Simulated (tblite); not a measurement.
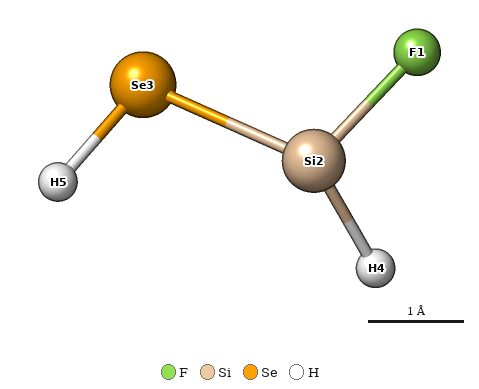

The structure as given in the input (ball-and-stick view, seen on its broad side; atoms are numbered from 1 in the order of the input). Bond lengths as drawn: F–Si 1.61 Å, H–Se 1.44 Å, H–Si 1.47 Å and Se–Si 2.23 Å.

## Run report: SiH2SeF, frequency calculation

- system: SiH2SeF, multiplicity 2
- method: GFN1-xTB, U-SCC (tblite 0.8.0)

The geometry was optimised with GFN1-xTB.

**Input (script.py)**
```python
# GFN1-xTB harmonic vibrations
import json
import numpy as np
from tblite.interface import Calculator
from tblite.interface import symbols_to_numbers
from ase.data import atomic_masses

symbols = list(map(str, np.loadtxt("start.xyz", skiprows=2, usecols=0, dtype=str, ndmin=1)))
numbers = np.array(symbols_to_numbers(symbols))
positions = np.loadtxt("start.xyz", skiprows=2, usecols=(1, 2, 3), ndmin=2) / 0.5291772

calc = Calculator("GFN1-xTB", numbers, positions, charge=0, uhf=1)
calc.set("verbosity", 0)
calc.set("accuracy", 0.01)
calc.add("spin-polarization", 1.0)
wfn = calc.singlepoint()
h = 0.005  # bohr
n = positions.size
H, D = np.zeros((n, n)), np.zeros((n, 3))
for a in range(n):
    g, d = [], []
    for sign in (1, -1):
        x = positions.ravel().copy()
        x[a] += sign * h
        calc.update(x.reshape(-1, 3))
        y = calc.singlepoint()
        g.append(y.get('gradient').ravel())
        d.append(y.get('dipole'))
    H[a], D[a] = (g[0] - g[1]) / (2 * h), (d[0] - d[1]) / (2 * h)
mass = np.repeat(atomic_masses[numbers], 3)
H = (H + H.T) / 2 / np.sqrt(np.outer(mass, mass))
# project out translations and rotations
com = positions - atomic_masses[numbers] @ positions / atomic_masses[numbers].sum()
T = [np.tile(v, len(numbers)) for v in np.eye(3)] + [np.cross(com, v).ravel() for v in np.eye(3)]
U, sv, _ = np.linalg.svd((np.array(T) * np.sqrt(mass)).T)
Q = U[:, (sv > 1e-3 * sv.max()).sum():]
w, V = np.linalg.eigh(Q.T @ H @ Q)
freq = np.sign(w) * np.sqrt(np.abs(w)) * 5140.487
inten = (((Q @ V).T / np.sqrt(mass)) @ D) ** 2
inten = inten.sum(axis=1) * 974.88
print(f"E = {wfn.get('energy'):.8f} Eh, max gradient {np.abs(wfn.get('gradient')).max():.2e} Eh/bohr")
print("mode   frequency/cm^-1   IR/(km/mol)")
for i, (v, s) in enumerate(zip(freq, inten), 1):
    print(f"{i:4d} {v:14.2f} {s:14.3f}")
zpe = freq[freq > 0].sum() / 2 / 219474.63
print(f"imaginary modes: {(freq < -10).sum()}, zero-point energy {zpe:.6f} Eh = {zpe * 27.211386:.4f} eV")
out = {k: np.asarray(wfn.get(k)).tolist() for k in ("energy", "gradient", "charges", "dipole", "orbital-energies", "orbital-occupations")}
out.update(symbols=symbols, positions=(positions * 0.529177210903).tolist(), frequencies=freq.tolist(), intensities=inten.tolist(), zpe=zpe)
json.dump(out, open("results.json", "w"))
```

**File start.xyz**
```
5
start geometry
F     -0.547669    -1.380038     1.258785
Si    -0.707431    -0.174459     0.208701
Se     1.359970     0.653010     0.156313
H     -1.088883    -0.948284    -0.982003
H      1.033914     1.776171    -0.683197
```

Hardware: 1 thread of Intel Xeon @ 2.70GHz, 189 GiB of memory available, shared host.

Command:
```bash
python script.py
```

**What the program printed**
```
E = -11.46881081 Eh, max gradient 2.93e-05 Eh/bohr
mode   frequency/cm^-1   IR/(km/mol)
   1         169.97          6.110
   2         213.43          1.682
   3         448.28         43.975
   4         563.02         30.527
   5         593.07        126.981
   6         689.73        139.284
   7         772.27        211.454
   8        2038.07        336.460
   9        2373.96        258.761
imaginary modes: 0, zero-point energy 0.017911 Eh = 0.4874 eV
```

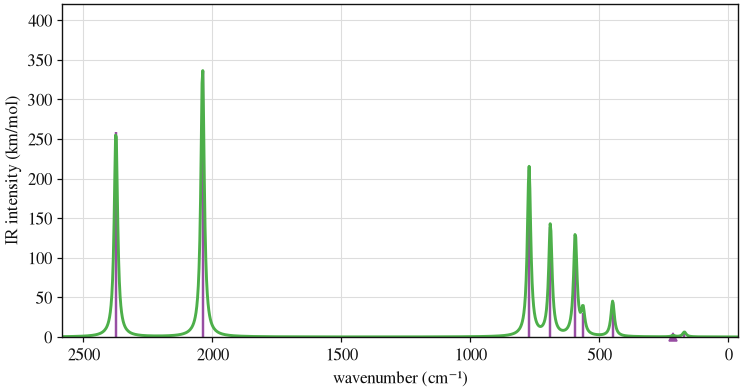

Harmonic infrared spectrum, unscaled: sticks (degenerate modes added up, dark ones marked on the axis) with a Lorentzian envelope of 16 cm⁻¹ full width, scaled to the tallest stick. 9 modes from 170 to 2374 cm⁻¹, none imaginary. The strongest line is at 2038 cm⁻¹ (336 km/mol). All modes, in cm⁻¹ (km/mol): 170 (6.1), 213 (1.7), 448 (44), 563 (31), 593 (127), 690 (139), 772 (211), 2038 (336), 2374 (259).

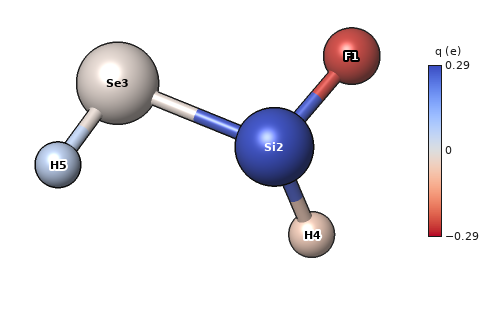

Mulliken charges, as the colour of each atom (ball-and-stick view, seen on its broad side; atoms are numbered from 1 in the order of the input). By element: F −0.25, Si +0.28, Se −0.02 and H −0.06 to +0.06 e.

**Key numbers**

- outcome: converged
- total energy: −11.468811 hartree
- basis functions: 26
- largest force: 0.002 eV/Å
- zero-point energy: 0.017911 hartree
- dipole moment: 2.10 D
- wavenumbers, lowest and highest: 170 and 2374 cm⁻¹
- peak memory: 0.067 GiB

Run time: the tblite run behind this (5 atoms in its input) took 0.37 s (wall time) on one thread of Intel Xeon at 2.7 GHz. The machine was shared, so the time is rough.
